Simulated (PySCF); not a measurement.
# S$_{2}$F$_{2}$: one change and its effect

System: S$_{2}$F$_{2}$ (Thio-thionyl fluoride).
Method of the first run: TDDFT PBE0/aug-cc-pVDZ, vertical, gas phase, core orbitals frozen in the response (PySCF 2.14.0).

The geometry comes from this level: PBE0-D3(BJ)/def2-SVP. Text and figures count atoms from 1; the logs count them from 0 in places.

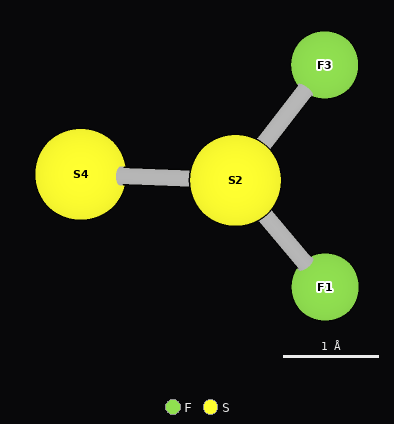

Figure 1. The structure (ball-and-stick view, seen at a tilt; atoms are numbered from 1 in the order of the input). Bond lengths as drawn: F–S 1.63 Å and S–S 1.87 Å.

Input, the first run:
```
{"job": {"kind": "uv", "xc": "PBE0", "basis": "aug-cc-pVDZ"}, "charge": 0, "multiplicity": 1}
F      1.408679    -0.144507    -0.467377
S      0.128496     0.002123     0.534245
F     -0.344932     1.385481    -0.190978
S     -1.108953    -1.333527     0.093649
```

The first line tells a small driver script what to run in PySCF; the rest is the geometry in Å.

Command:
```bash
OMP_NUM_THREADS=1 python <driver script> task.json out
```

Hardware: 1 CPU thread, shared host.

Output (the first run):
```
coarse grid: 5424 points
cycle   1  E = -995.4872445181  dE =  7.435e-01  |g| = 6.965e-01  |ddm| = 3.452e+00
cycle   2  E = -995.2691469318  dE =  2.181e-01  |g| = 1.232e+00  |ddm| = 2.740e+00
cycle   3  E = -995.5869199812  dE = -3.178e-01  |g| = 8.165e-02  |ddm| = 1.819e+00
cycle   4  E = -995.5875759287  dE = -6.559e-04  |g| = 7.376e-02  |ddm| = 2.500e-01
cycle   5  E = -995.5890964496  dE = -1.521e-03  |g| = 1.173e-02  |ddm| = 1.284e-01
cycle   6  E = -995.5891269876  dE = -3.054e-05  |g| = 1.106e-03  |ddm| = 1.502e-02
cycle   7  E = -995.5891274194  dE = -4.319e-07  |g| = 3.632e-04  |ddm| = 2.381e-03
final grid: 46704 points
cycle   8  E = -995.5972046814  dE = -1.264e-05  |g| = 2.284e-03  |ddm| = 4.290e-02
cycle   9  E = -995.5972051323  dE = -4.509e-07  |g| = 1.888e-03  |ddm| = 1.037e-02
cycle  10  E = -995.5972059651  dE = -8.328e-07  |g| = 8.529e-04  |ddm| = 4.699e-03
cycle  11  E = -995.5972060980  dE = -1.330e-07  |g| = 1.069e-04  |ddm| = 1.060e-03
cycle  12  E = -995.5972060994  dE = -1.369e-09  |g| = 8.010e-05  |ddm| = 2.837e-04
cycle  13  E = -995.5972061014  dE = -2.029e-09  |g| = 2.105e-05  |ddm| = 1.786e-04
cycle  14  E = -995.5972061016  dE = -1.310e-10  |g| = 2.380e-06  |ddm| = 3.750e-05
converged SCF energy = -995.5972061016

Static polarisability (au): isotropic 44.520, principal 35.006 38.540 60.013

Singlet excitations
state   eV       nm        f      main configurations
  1   4.1142    301.4   0.00294   H->L 0.99
  2   5.1349    241.5   0.00471   H-1->L 0.58, H->L+1 0.41
  3   5.9781    207.4   0.00122   H-1->L+1 0.99
  4   6.1997    200.0   0.04989   H->L+2 0.43, H->L+1 0.30, H-1->L 0.20
  5   6.3031    196.7   0.00260   H-2->L 0.98
  6   6.7728    183.1   0.17413   H->L+2 0.52, H->L+1 0.18, H-1->L 0.11
  7   7.0813    175.1   0.00064   H-1->L+2 0.96
  8   7.6559    161.9   0.06372   H-2->L+1 0.81
  9   7.8565    157.8   0.06979   H->L+3 0.97
 10   8.2348    150.6   0.00464   H-3->L 0.98

Triplet excitations (Tamm-Dancoff, eV): 3.5400 3.8652 4.7505 5.3521
```

For the second run the input was changed thus:
```diff
-"basis": "aug-cc-pVDZ"
+"basis": "6-31+G*"
```

What does this change do to the results?

The total energy of the second run is 44.8 kcal/mol higher, which measures the change of settings and not a stability. The HOMO goes from −8.28 to −8.35 eV. The LUMO goes from −2.51 to −2.66 eV. The dipole moment goes from 1.14 to 1.30 D. The lowest excitation goes from 4.11 to 4.05 eV. The SCF takes 13 iterations against 14. The basis functions go from 100 to 80.

Output (the second run):
```
coarse grid: 5424 points
cycle   1  E = -995.4472339539  dE =  7.421e-01  |g| = 6.908e-01  |ddm| = 2.892e+00
cycle   2  E = -995.2249252392  dE =  2.223e-01  |g| = 1.210e+00  |ddm| = 2.294e+00
cycle   3  E = -995.5476121552  dE = -3.227e-01  |g| = 1.162e-01  |ddm| = 1.786e+00
cycle   4  E = -995.5504074873  dE = -2.795e-03  |g| = 7.330e-02  |ddm| = 3.369e-01
cycle   5  E = -995.5518557426  dE = -1.448e-03  |g| = 8.993e-03  |ddm| = 1.175e-01
cycle   6  E = -995.5518745041  dE = -1.876e-05  |g| = 7.810e-04  |ddm| = 1.555e-02
cycle   7  E = -995.5518747373  dE = -2.332e-07  |g| = 2.690e-04  |ddm| = 2.695e-03
final grid: 46704 points
cycle   8  E = -995.5258841550  dE = -1.145e-05  |g| = 2.403e-03  |ddm| = 2.969e-02
cycle   9  E = -995.5258849692  dE = -8.142e-07  |g| = 1.728e-03  |ddm| = 6.843e-03
cycle  10  E = -995.5258858332  dE = -8.640e-07  |g| = 3.994e-04  |ddm| = 3.088e-03
cycle  11  E = -995.5258858596  dE = -2.638e-08  |g| = 1.145e-04  |ddm| = 4.003e-04
cycle  12  E = -995.5258858616  dE = -2.085e-09  |g| = 4.921e-05  |ddm| = 2.460e-04
cycle  13  E = -995.5258858623  dE = -6.351e-10  |g| = 2.450e-05  |ddm| = 1.489e-04
converged SCF energy = -995.5258858623

Static polarisability (au): isotropic 39.498, principal 28.547 31.849 58.097

Singlet excitations
state   eV       nm        f      main configurations
  1   4.0500    306.1   0.00393   H->L 0.99
  2   5.1314    241.6   0.00636   H-1->L 0.58, H->L+1 0.41
  3   5.9950    206.8   0.00076   H-1->L+1 0.99
  4   6.1871    200.4   0.04084   H->L+2 0.48, H->L+1 0.28, H-1->L 0.18
  5   6.2750    197.6   0.00298   H-2->L 0.98
  6   6.7976    182.4   0.19227   H->L+2 0.47, H->L+1 0.20, H-1->L 0.13
  7   7.0653    175.5   0.00001   H-1->L+2 0.97
  8   7.6788    161.5   0.05896   H-2->L+1 0.79
  9   7.7024    161.0   0.07165   H->L+3 0.97
 10   8.1624    151.9   0.00666   H-3->L 0.98

Triplet excitations (Tamm-Dancoff, eV): 3.4738 3.8170 4.7624 5.3356
```

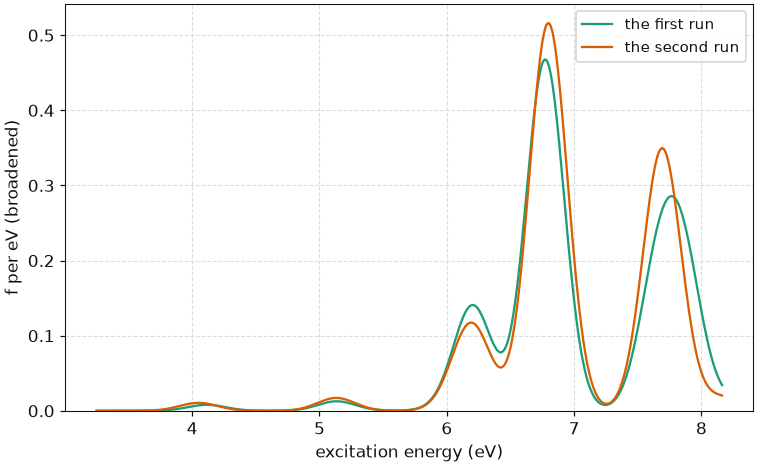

Figure 2. Absorption of the two runs from their computed states, each broadened by a Gaussian of 0.35 eV full width; the range ends where the shorter list of states ends.

The two runs side by side:

```tsv
quantity	the first run	the second run
outcome	converged	converged
total energy (hartree)	−995.597206	−995.525886
HOMO (eV)	−8.28	−8.35
LUMO (eV)	−2.51	−2.66
dipole moment (D)	1.14	1.30
lowest excitation (eV)	4.11	4.05
SCF iterations	14	13
strongest computed line (eV)	6.77	6.80
basis functions	100	80
wall time (shared host)	7.8 s	5.9 s
```

Hardware for the timed runs behind this: one thread of Arm Neoverse N1. The machines were shared with other jobs.
